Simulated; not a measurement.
# Simulated STM of Pb(210)

Wanted: filled- and empty-state images of Pb(210).

Program: an electronic-structure code. Level of theory: plane-wave DFT, PBE-D3(BJ), built-in PAW, in the first sound run; inputs show where later runs differ. Results are calculated unless marked as measured.

### Step 1. The starting structure

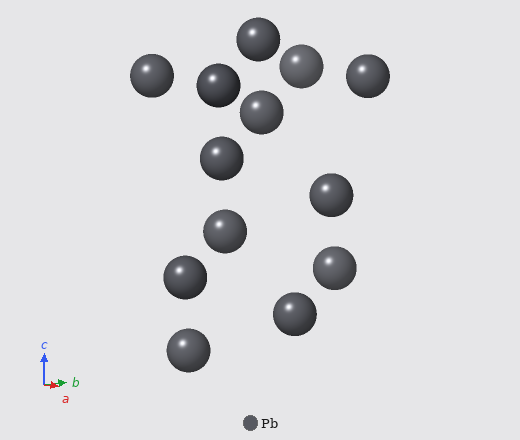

The starting structure, seen from the side, with the c axis up (lead dark grey). Some periodic images of atoms are drawn too.

The cell holds 9 atoms: 9 Pb. Its edges and angles: a = 4.950 Å, b = 6.062 Å, c = 25.855 Å, α = 90.0°, β = 90.0°, γ = 114.1°. Vacuum lies along c.

Structure file:

```cif
data_structure
_symmetry_space_group_name_H-M 'P 1'
_symmetry_Int_Tables_number 1
_cell_length_a 4.9500
_cell_length_b 6.0625
_cell_length_c 25.8548
_cell_angle_alpha 90.000
_cell_angle_beta 90.000
_cell_angle_gamma 114.095
_cell_volume 708.28
loop_
_atom_site_label
_atom_site_type_symbol
_atom_site_fract_x
_atom_site_fract_y
_atom_site_fract_z
_atom_site_occupancy
Pb1 Pb 0.10000 0.20000 0.32876 1
Pb2 Pb 0.80000 0.60000 0.37157 1
Pb3 Pb 0.50000 0.00000 0.41438 1
Pb4 Pb 0.20000 0.40000 0.45719 1
Pb5 Pb 0.90000 0.80000 0.50000 1
Pb6 Pb 0.60000 0.20000 0.54281 1
Pb7 Pb 0.30000 0.60000 0.58562 1
Pb8 Pb 0.00000 0.00000 0.62843 1
Pb9 Pb 0.70000 0.40000 0.67124 1
```

### Step 2. Relaxing the slab

The structure is relaxed first, because levels and dipoles at a surface follow the positions of the outer atoms.

Input file input.yaml:

```yaml
crystal:
  lattice:
    - [4.95, 0.0, 0.0]
    - [-2.475, 5.53426824, 0.0]
    - [0.0, 0.0, 25.8548291909]
  atoms:
    - { symbol: Pb, position: [0.1, 0.2, 0.3287586987] }
    - { symbol: Pb, position: [0.8, 0.6, 0.371569024] }
    - { symbol: Pb, position: [0.5, 0.0, 0.4143793494] }
    - { symbol: Pb, position: [0.2, 0.4, 0.4571896747] }
    - { symbol: Pb, position: [0.9, 0.8, 0.5] }
    - { symbol: Pb, position: [0.6, 0.2, 0.5428103253] }
    - { symbol: Pb, position: [0.3, 0.6, 0.5856206506] }
    - { symbol: Pb, position: [0.0, 0.0, 0.628430976] }
    - { symbol: Pb, position: [0.7, 0.4, 0.6712413013] }
kpoints:
  mp_grid: { grid: [6, 5, 1] }
hamiltonian:
  xc: pbe
  dispersion: d3bj
scf:
  occupations: { method: fermi_dirac, width: 0.1 }
  convergence: { dr2_threshold: 1.0e-08 }
efield:
  axis: 3
  dipole_correction: true
  ramp_position: 0.97
  ramp_width: 0.06
relax:
  f_tol: 0.015
  max_steps: 90
  constraints: [{ sites: [0, 1, 2] }]
output:
  write_potential: true
  write_density: true
  volumetric_format: npy
```

On the command line:

```console
$ dft run input.yaml --threads 4 --pin off --max-ram 6144MiB --backend cpu --events-out ev --progress --plain --runs-dir out
```

Numbers of over 12 decimals in the logs are rounded to 6 here.

The log of the run:

```text
Warning: crystal.symmetry: narrowed to the stabiliser of the k-point mesh — unitary ops 2 → 1; excluded 1 operation that carries a point of the 6×5×1 mesh (shift [0, 0, 0]) off the mesh (the run samples exactly the mesh kpoints.mp_grid names, as under crystal.symmetry.detect: false, and its converged state has the mesh's symmetry, not the crystal's; ε∞, the Born charges and the force constants of a linear response (`dielectric:` by the response, `phonons.method: dfpt`) are averaged over those of the crystal's operations that the state keeps within a tolerance, where `mesh_tensors`, `unaveraged_element` or `gamma_mean_max_change_ev_ang2` stands beside them; [rest of the remark cut]
Engine: dft, aarch64-unknown-linux-gnu
Pseudopotentials: kind: paw
Pseudopotential: Pb, paw, valence charge 14, recommended cutoff 420 eV (normal), Pb.paw
Functional definition: PBE
  parameter kappa = 0.804
  parameter beta = 0.066725
  exchange = pbe_x(kappa = kappa, mu = beta*pi^2/3)
  correlation = pbe_c(beta = beta)
Crystal: 9 atoms, lattice volume = 708.283 Å³
Basis set: ecut = 420 eV, 13821 PW (Γ), exchange–correlation on 72×90×360 points (8 copies of the dense FFT grid, shifted against one another)
Bands: 76, of which v1, the nominal top of the filled ones, is band 63 counted from 1 (62 counted from 0)
Symmetry: 1 space group operations
k-points: 16 of 30 (time reversal used)
Non-local potential: Pb, projectors of the file, l = 0: 2, l = 1: 2, l = 2: 2, l = 3: 2
PAW form: soft (Blöchl's): semilocal exchange-correlation on the pseudo side does not see the compensation charge
PAW one-centre angular grid: Pb, 590 points (default); XC on 64 Gauss nodes
Initial density: superposition of atomic densities (neutral atoms: chi_scale 0, normalization atom), corrected by the library's trained network
Initial wavefunctions: pseudopotential atomic-orbital guess
Functional: x = pbe(κ = 0.804, μ = 0.219515), c = pbe(β = 0.066725)
SCF iter   1: F=—  HF=-107159.193054 eV  |F-HF|=—  |Δ(HF+E_count)|=         —  Δρ=8.84e-4  dr2=4.64e-2  ethr=1.77e-3  p=0.000 e·Å  D=1.51e-14 V/Å  ΔV_dip=-0.00 eV  dr2_dipole=7.72e-9  V_vac-E_F(+/−)=3.58/3.58 eV  ⟨swp⟩=8.9  Hψ=5149  notcnv=0  defer=2
efield: sawtooth ramp at fractional position 0.9700 (set: `efield.ramp_position`, or a place that a band, a saddle search or an elastic batch's reference lends), width 0.0600; the density the first Hamiltonian is built on has a dipole p = 0.000 e·Å; the dipole correction subtracts the counter field D = 1.51e-14 V/Å, which shifts the + side's vacuum level by -0.00 eV against the − side's; the planar-averaged density in the ramp window peaks in size at 1.0e-5 e/Å³
preconditioner: auto → LDOS  [metal: Δε(μ)=0.035 eV  Ē_g=15.566 eV  σ=0.100 eV  W_gap=0.09  n_scr=98 (ndim 8)  ℏωp=15.7 eV  f_vac=0.547  D(μ)=5.38/eV (n_scr^D=14)  β→1.0]
SCF iter   2: F=—  HF=-107159.195062 eV  |F-HF|=—  |Δ(HF+E_count)|=   2.01e-3  Δρ=4.38e-4  dr2=3.98e-3  ethr=3.69e-5  p=-0.000 e·Å  D=-7.16e-6 V/Å  ΔV_dip=0.00 eV  dr2_dipole=1.11e-8  V_vac-E_F(+/−)=3.69/3.69 eV  ⟨swp⟩=3.1  Hψ=2713  notcnv=0  defer=6
SCF iter   3: F=—  HF=-107159.194988 eV  |F-HF|=—  |Δ(HF+E_count)|=   7.43e-5  Δρ=2.23e-4  dr2=5.88e-4  ethr=3.16e-6  p=-0.000 e·Å  D=-1.53e-6 V/Å  ΔV_dip=0.00 eV  dr2_dipole=8.60e-10  V_vac-E_F(+/−)=3.69/3.69 eV  ⟨swp⟩=2.1  Hψ=2218  notcnv=0  defer=6
SCF iter   4: F=—  HF=-107159.194840 eV  |F-HF|=—  |Δ(HF+E_count)|=   1.48e-4  Δρ=3.53e-5  dr2=1.38e-5  ethr=4.67e-7  p=-0.000 e·Å  D=-1.38e-6 V/Å  ΔV_dip=0.00 eV  dr2_dipole=3.66e-11  V_vac-E_F(+/−)=3.69/3.69 eV  ⟨swp⟩=2.0  Hψ=2189  notcnv=0  defer=6
SCF iter   5: F=—  HF=-107159.194834 eV  |F-HF|=—  |Δ(HF+E_count)|=   5.85e-6  Δρ=1.38e-5  dr2=2.20e-6  ethr=1.09e-8  p=-0.000 e·Å  D=-1.61e-7 V/Å  ΔV_dip=0.00 eV  dr2_dipole=1.37e-12  V_vac-E_F(+/−)=3.70/3.70 eV  ⟨swp⟩=2.0  Hψ=2259  notcnv=0  defer=6
SCF iter   6: F=—  HF=-107159.194832 eV  |F-HF|=—  |Δ(HF+E_count)|=   2.20e-6  Δρ=3.34e-6  dr2=1.17e-7  ethr=1.75e-9  p=-0.000 e·Å  D=-7.91e-8 V/Å  ΔV_dip=0.00 eV  dr2_dipole=5.16e-15  V_vac-E_F(+/−)=3.70/3.70 eV  ⟨swp⟩=2.0  Hψ=2231  notcnv=0  defer=6
SCF iter   7: F=-107159.194832 eV  HF=-107159.194832 eV  |F-HF|=6.97e-9  |Δ(HF+E_count)|=   6.52e-8  Δρ=8.30e-7  dr2=7.85e-9  ethr=7.94e-12  p=-0.000 e·Å  D=-9.22e-9 V/Å  ΔV_dip=0.00 eV  dr2_dipole=1.19e-13  V_vac-E_F(+/−)=3.70/3.70 eV  ⟨swp⟩=11.0  Hψ=9209  notcnv=0
SCF 1 converged in 7 iterations: F = -107159.194832 eV  dr2 = 7.85e-9
  greatest PAW one-centre occupation: 0.979 electrons in one spin orbital (limit 2), on the Pb atom at site 0 (counted from 0), in its partial waves of l = 2
relax step   1: F+E_penalty+E_count = -107159.19483175 eV  Δ(F+E_penalty+E_count) = +0.000e0 eV  max|allowed force component| = 4.727e-1 eV/Å  Δτ_max = 0.0000 Å  (7 SCF iters, accepted)
Initial density: handed on by an earlier stage of this run
Initial wavefunctions: those handed on with the density
iter 1 solved again at ethr=9.61e-6 eV; its pass at ethr=3.10e-3 eV (dr2=1.21e-2 eV) is discarded
SCF iter   1: F=—  HF=-107159.249450 eV  |F-HF|=—  |Δ(HF+E_count)|=         —  Δρ=8.07e-4  dr2=1.24e-2  ethr=9.61e-6  p=-0.000 e·Å  D=-2.21e-8 V/Å  ΔV_dip=0.00 eV  dr2_dipole=2.37e-3  V_vac-E_F(+/−)=3.71/3.71 eV  ⟨swp⟩=2.0  Hψ=4166  notcnv=0  defer=7
efield: sawtooth ramp at fractional position 0.9700 (set: `efield.ramp_position`, or a place that a band, a saddle search or an elastic batch's reference lends), width 0.0600; the density the first Hamiltonian is built on has a dipole p = -0.000 e·Å; the dipole correction subtracts the counter field D = -2.21e-8 V/Å, which shifts the + side's vacuum level by +0.00 eV against the − side's; the planar-averaged density in the ramp window peaks in size at 2.6e-7 e/Å³
preconditioner: auto → LDOS  [metal: Δε(μ)=0.049 eV  Ē_g=15.598 eV  σ=0.100 eV  W_gap=0.12  n_scr=98 (ndim 8)  ℏωp=15.7 eV  f_vac=0.551  D(μ)=5.50/eV (n_scr^D=14)  β→1.0]
SCF iter   2: F=—  HF=-107159.248201 eV  |F-HF|=—  |Δ(HF+E_count)|=   1.25e-3  Δρ=2.43e-4  dr2=7.67e-4  ethr=9.61e-6  p=-0.006 e·Å  D=-1.59e-3 V/Å  ΔV_dip=0.04 eV  dr2_dipole=1.43e-4  V_vac-E_F(+/−)=3.76/3.72 eV  ⟨swp⟩=2.6  Hψ=1893  notcnv=0  defer=7
SCF iter   3: F=—  HF=-107159.248208 eV  |F-HF|=—  |Δ(HF+E_count)|=   7.09e-6  Δρ=1.33e-4  dr2=1.69e-4  ethr=6.08e-7  p=-0.006 e·Å  D=-1.53e-3 V/Å  ΔV_dip=0.04 eV  dr2_dipole=5.56e-10  V_vac-E_F(+/−)=3.76/3.72 eV  ⟨swp⟩=2.0  Hψ=2236  notcnv=0  defer=7
[...]
preconditioner: auto → LDOS  [metal: Δε(μ)=0.045 eV  Ē_g=15.591 eV  σ=0.100 eV  W_gap=0.11  n_scr=98 (ndim 8)  ℏωp=15.7 eV  f_vac=0.551  D(μ)=5.48/eV (n_scr^D=14)  β→1.0]
SCF iter   2: F=—  HF=-107159.251982 eV  |F-HF|=—  |Δ(HF+E_count)|=   6.60e-5  Δρ=8.10e-5  dr2=6.86e-5  ethr=8.00e-7  p=-0.004 e·Å  D=-1.08e-3 V/Å  ΔV_dip=0.03 eV  dr2_dipole=2.13e-6  V_vac-E_F(+/−)=3.75/3.72 eV  ⟨swp⟩=3.0  Hψ=2466  notcnv=0  defer=8
SCF iter   3: F=—  HF=-107159.251973 eV  |F-HF|=—  |Δ(HF+E_count)|=   8.61e-6  Δρ=4.90e-5  dr2=2.33e-5  ethr=5.45e-8  p=-0.004 e·Å  D=-1.07e-3 V/Å  ΔV_dip=0.03 eV  dr2_dipole=4.28e-7  V_vac-E_F(+/−)=3.75/3.72 eV  ⟨swp⟩=2.0  Hψ=2250  notcnv=0  defer=8
SCF iter   4: F=—  HF=-107159.251967 eV  |F-HF|=—  |Δ(HF+E_count)|=   6.29e-6  Δρ=7.80e-6  dr2=6.54e-7  ethr=1.85e-8  p=-0.004 e·Å  D=-1.08e-3 V/Å  ΔV_dip=0.03 eV  dr2_dipole=5.75e-8  V_vac-E_F(+/−)=3.75/3.72 eV  ⟨swp⟩=2.0  Hψ=2237  notcnv=0  defer=8
SCF iter   5: F=—  HF=-107159.251969 eV  |F-HF|=—  |Δ(HF+E_count)|=   2.20e-6  Δρ=3.37e-6  dr2=1.17e-7  ethr=5.19e-10  p=-0.004 e·Å  D=-1.08e-3 V/Å  ΔV_dip=0.03 eV  dr2_dipole=5.97e-9  V_vac-E_F(+/−)=3.75/3.72 eV  ⟨swp⟩=2.1  Hψ=2144  notcnv=0  defer=8
SCF iter   6: F=-107159.251969 eV  HF=-107159.251969 eV  |F-HF|=6.82e-9  |Δ(HF+E_count)|=   8.00e-9  Δρ=6.32e-7  dr2=4.64e-9  ethr=7.94e-12  p=-0.004 e·Å  D=-1.08e-3 V/Å  ΔV_dip=0.03 eV  dr2_dipole=6.13e-10  V_vac-E_F(+/−)=3.75/3.72 eV  ⟨swp⟩=8.4  Hψ=9296  notcnv=0
SCF 3 converged in 6 iterations: F = -107159.251969 eV  dr2 = 4.64e-9
relax step   3: F+E_penalty+E_count = -107159.25196881 eV  Δ(F+E_penalty+E_count) = -3.809e-3 eV  max|allowed force component| = 4.126e-2 eV/Å  Δτ_max = 0.0316 Å  (6 SCF iters, accepted)
[...]
relax step   4: F+E_penalty+E_count = -107159.25289390 eV  Δ(F+E_penalty+E_count) = -9.251e-4 eV  max|allowed force component| = 1.545e-2 eV/Å  Δτ_max = 0.0650 Å  (7 SCF iters, accepted)
SCF iter   1: F=—  HF=-107159.253166 eV  |F-HF|=—  |Δ(HF+E_count)|=         —  Δρ=1.19e-4  dr2=1.16e-4  ethr=2.38e-6  p=-0.003 e·Å  D=-7.69e-4 V/Å  ΔV_dip=0.02 eV  dr2_dipole=2.14e-6  V_vac-E_F(+/−)=3.75/3.73 eV  ⟨swp⟩=4.1  Hψ=3107  notcnv=0  defer=8
efield: sawtooth ramp at fractional position 0.9700 (set: `efield.ramp_position`, or a place that a band, a saddle search or an elastic batch's reference lends), width 0.0600; the density the first Hamiltonian is built on has a dipole p = -0.003 e·Å; the dipole correction subtracts the counter field D = -7.69e-4 V/Å, which shifts the + side's vacuum level by +0.02 eV against the − side's; the planar-averaged density in the ramp window peaks in size at 1.7e-7 e/Å³
preconditioner: auto → LDOS  [metal: Δε(μ)=0.033 eV  Ē_g=15.593 eV  σ=0.100 eV  W_gap=0.08  n_scr=98 (ndim 8)  ℏωp=15.7 eV  f_vac=0.551  D(μ)=5.44/eV (n_scr^D=14)  β→1.0]
SCF iter   2: F=—  HF=-107159.253154 eV  |F-HF|=—  |Δ(HF+E_count)|=   1.20e-5  Δρ=5.21e-5  dr2=2.83e-5  ethr=9.22e-8  p=-0.003 e·Å  D=-8.67e-4 V/Å  ΔV_dip=0.02 eV  dr2_dipole=9.94e-8  V_vac-E_F(+/−)=3.75/3.73 eV  ⟨swp⟩=2.1  Hψ=2426  notcnv=0  defer=8
SCF iter   3: F=—  HF=-107159.253149 eV  |F-HF|=—  |Δ(HF+E_count)|=   5.03e-6  Δρ=2.31e-5  dr2=5.19e-6  ethr=2.25e-8  p=-0.003 e·Å  D=-8.71e-4 V/Å  ΔV_dip=0.02 eV  dr2_dipole=7.86e-8  V_vac-E_F(+/−)=3.75/3.73 eV  ⟨swp⟩=2.0  Hψ=2249  notcnv=0  defer=8
SCF iter   4: F=—  HF=-107159.253143 eV  |F-HF|=—  |Δ(HF+E_count)|=   6.75e-6  Δρ=6.40e-6  dr2=3.89e-7  ethr=4.12e-9  p=-0.003 e·Å  D=-8.72e-4 V/Å  ΔV_dip=0.02 eV  dr2_dipole=1.22e-9  V_vac-E_F(+/−)=3.75/3.73 eV  ⟨swp⟩=2.0  Hψ=2231  notcnv=0  defer=8
SCF iter   5: F=—  HF=-107159.253143 eV  |F-HF|=—  |Δ(HF+E_count)|=   1.70e-9  Δρ=1.84e-6  dr2=3.80e-8  ethr=3.08e-10  p=-0.003 e·Å  D=-8.73e-4 V/Å  ΔV_dip=0.02 eV  dr2_dipole=6.09e-10  V_vac-E_F(+/−)=3.75/3.73 eV  ⟨swp⟩=2.1  Hψ=2226  notcnv=0  defer=8
SCF iter   6: F=-107159.253143 eV  HF=-107159.253143 eV  |F-HF|=1.32e-9  |Δ(HF+E_count)|=   1.47e-9  Δρ=3.87e-7  dr2=2.03e-9  ethr=7.94e-12  p=-0.003 e·Å  D=-8.73e-4 V/Å  ΔV_dip=0.02 eV  dr2_dipole=3.68e-10  V_vac-E_F(+/−)=3.75/3.73 eV  ⟨swp⟩=9.8  Hψ=8872  notcnv=0
SCF 5 converged in 6 iterations: F = -107159.253143 eV  dr2 = 2.03e-9
relax step   5: F+E_penalty+E_count = -107159.25314259 eV  Δ(F+E_penalty+E_count) = -2.487e-4 eV  max|allowed force component| = 5.123e-3 eV/Å  Δτ_max = 0.0164 Å  (6 SCF iters, accepted)
NSCF: frozen V_eff on 16 k-points
the band table was solved once a step of the walk had ended and its energy, with any forces and stress, was formed, with the checks that follow a solve (5606 applications of the Hamiltonian). They found nothing against the state; the energy, forces and stress were not computed again (output.eigenvalues in the input reference)
SCF converged after 6 iterations
Free energy (F): -107159.253143 eV
Harris-Foulkes:  -107159.253143 eV  (|F-HF|=1.32e-9)
Internal energy: -107159.076388 eV  (E = F + TS)
E sigma→0 (E₀):  -107159.164765 eV
Entropy (-TS):   -0.176755 eV (-19.639 meV/atom)
Fermi energy:    1.921090 eV
Dipole field:    D = -0.000859 V/Å  (p = -0.003363 e·Å, saw-weighted, corrected)
Work function:   Φ+ = 3.7505 eV   Φ− = 3.7283 eV
Levels:          The Fermi level and band energies are counted from a zero that moves with the ramp; work functions are not
--- Per-component energies (eV) ---
  E_band       = -1461.367447
  E_kinetic    = 2595.375459
  E_local      = -95006.418797  (includes V_loc(G=0)·N_el)
  E_nonlocal   = 3145.766596
  E_hartree    = 46002.186897
  E_xc         = -1982.954800
  E_vxc        = -1186.878021  (∫ρ·V_xc dr)
  E_paw        = -93650.552171  (= ΣΔE_a)
  E_vpaw       = -3013.587054  (= ΣTr[D̂ρ^β])
  E_aug_tail   = 0.000438  (compensation charges beyond the density's cutoff)
  E_efield     = 0.000001  (sawtooth field / dipole correction)
  E_vefield    = -0.001923  (∫n·V_field dr)
  E_ewald      = 31740.266486
  E_disp       = -2.746497  (pairwise vdW)
  E_smearing   = -0.176755  (= −TS)
  E_closure    = -0.000000  (closes the sum)
  Σ components = -107159.253143   (vs F -107159.253143, Δ=0.00e0)
--- Forces (eV/Å), atoms counted from 1 ---
  atom   1  Pb    -0.01564844    -0.07377882     0.35116851
  atom   2  Pb     0.01389673    -0.00332007    -0.14643988
  atom   3  Pb     0.00243222     0.07547283    -0.19583552
  atom   4  Pb    -0.00143917    -0.00059453    -0.00373651
  atom   5  Pb    -0.00040007    -0.00041857    -0.00114722
  atom   6  Pb     0.00041280    -0.00127556     0.00032232
  atom   7  Pb     0.00000236     0.00138941    -0.00231427
  atom   8  Pb    -0.00038561    -0.00259458    -0.00173784
  atom   9  Pb     0.00112659     0.00512303    -0.00028202
  max |Σ_I F_I| component: 3.15e-6 eV/Å
--- Band table (eV; the first three rows and the last of 16) ---
  k-point 0: bands = [... 59 lower, 0.6382, 0.8465, 0.9738, 1.2971, 1.5518, 1.7633, 2.4093, 2.8028, ... 9 higher]
  k-point 1: bands = [... 59 lower, 0.7377, 0.8897, 1.3911, 1.8685, 2.1301, 2.3369, 2.3637, 2.7959, ... 9 higher]
  k-point 2: bands = [... 59 lower, 1.1448, 1.7313, 1.8783, 2.3186, 2.6599, 3.1143, 3.3180, 3.4717, ... 9 higher]
  k-point 15: bands = [... 59 lower, 0.4963, 0.7264, 0.9630, 1.6290, 1.8352, 2.5620, 2.7651, 3.1091, ... 9 higher]
--- Relaxed structure (5 steps of the walk, 5 accepted, 0 SCFs on fresh bases) ---
  F+E_penalty+E_count = -107159.25314259 eV   max|allowed force component| = 5.123e-3 eV/Å
  atoms:
    - { symbol: Pb, position: [0.100000, 0.200000, 0.3287586987] }
    - { symbol: Pb, position: [0.800000, 0.600000, 0.371569024] }
    - { symbol: Pb, position: [0.5, 0.0, 0.414379] }
    - { symbol: Pb, position: [0.200725, 0.397590, 0.452932] }
    - { symbol: Pb, position: [0.903705, 0.797910, 0.500184] }
    - { symbol: Pb, position: [0.606123, 0.198391, 0.544522] }
    - { symbol: Pb, position: [0.309499, 0.600257, 0.585651] }
    - { symbol: Pb, position: [0.011755, 0.00645228, 0.628842] }
    - { symbol: Pb, position: [0.718343, 0.413950, 0.666968] }
```

The job ended after 1.9 min (4 threads of Arm Neoverse V1, shared host; peak memory 1.6 GiB; 7.5 min of CPU time).

The steps of the relaxation:

```tsv
step	energy less that of the first step (eV)	largest force component (eV/Å)
1	0.0000	0.4727
2	-0.0533	0.1013
3	-0.0571	0.0413
4	-0.0581	0.0154
5	-0.0583	0.0051
```

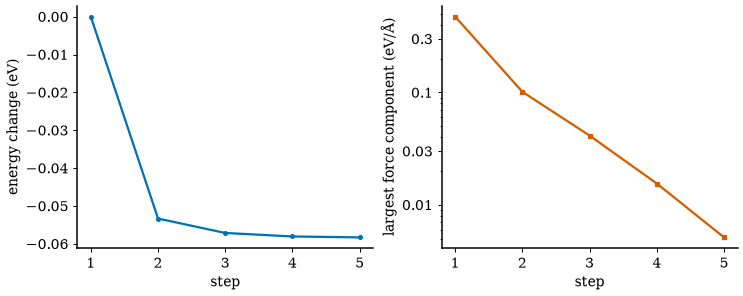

Energy and largest force along the relaxation.

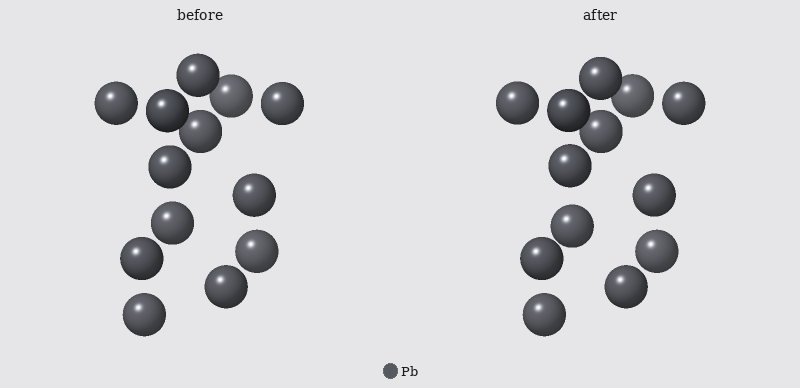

Before and after, at one scale.

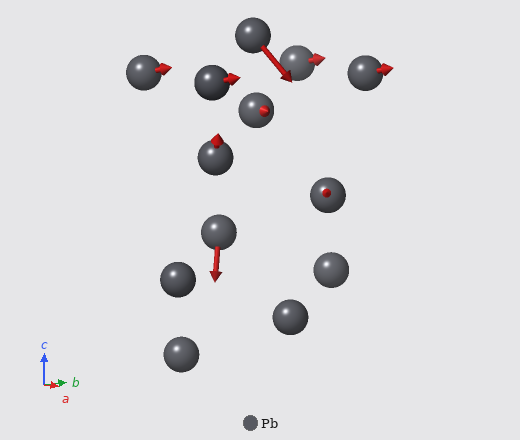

Displacements in the relaxation, exaggerated; the longest in the cell stands for 0.15 Å. Some periodic images of atoms are drawn too.

The atoms that moved most (Å):

```tsv
atom	dx	dy	dz	length
Pb9	0.056	0.077	-0.110	0.146
Pb4	0.010	-0.013	-0.110	0.111
Pb6	0.034	-0.009	0.044	0.057
Pb8	0.042	0.036	0.011	0.056
Pb7	0.046	0.001	0.001	0.046
Pb5	0.024	-0.012	0.005	0.027
```

Numbers from this step:

| Quantity | Value |
| --- | --- |
| energy at zero smearing | -107159.1648 eV |
| work function, upper face | 3.751 eV |
| work function, lower face | 3.728 eV |
| dipole along the normal | -0.003363 e·Å |
| step between the vacuum levels | 0.02222 eV |

The relaxation took 5 steps and lowered the energy by 0.058 eV; the largest force on the free atoms ends at 0.0051 eV/Å.

The work function of the upper face is 3.75 eV.

(Part 1 of 3 ends here.)

[Logs are printed without paths, hosts, clocks, repeated set-up lines and the standing remarks that a program may print on its own settings, such as how far it seeks lower states.]

[Hosts, paths, dates, database ids (printed as entryN), source tags and the programs' standing remarks are cut or masked in the printed files.]
